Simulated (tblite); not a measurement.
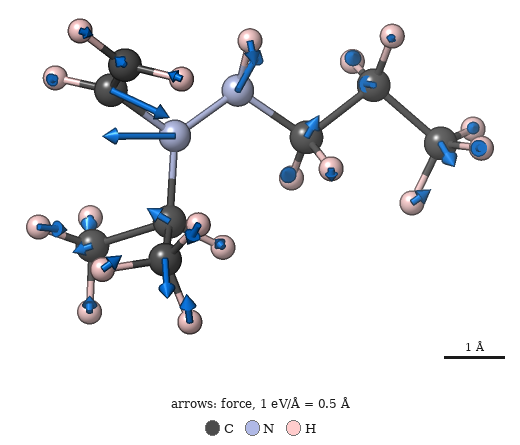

Starting geometry of C$_{8}$H$_{18}$N$_{2}$ with the computed forces as blue arrows. The picture is a ball-and-stick view, seen from a free direction.

The calculation used tblite 0.8.0, GFN2-xTB geometry optimisation, gas phase. 

What follows when this structure is relaxed?

It isn't relaxed: the largest force vector, on an N atom, is 2.64 eV/Å. The final displacements have little in common with the starting forces (cosine between the two patterns 0.11). The energy falls by 1.798 eV in 186 geometry steps. The largest move after the best rigid fit is that of an H atom, 2.24 Å. Largest moves by element: H 2.24 Å, C 1.09 Å, N 0.88 Å. Some distances before and after: C–N 1.453 → 1.372 Å, C–H 1.131 → 1.088 Å, C–H 1.111 → 1.087 Å, C–N 1.436 → 1.460 Å. Bond angles that change, for instance: N–N–C 125.1° → 113.3°, C–C–N 115.9° → 127.0°, N–C–H 122.6° → 113.4°. Among other motions, groups turn about C–N by about 85°, C–C by about 30°.

The GFN2-xTB geometry optimisation behind this (28 atoms in its input) took 1.5 s of wall time on one thread of Arm Neoverse V2, with a peak memory of 0.18 GiB. The host was shared with other jobs, which can slow a run.
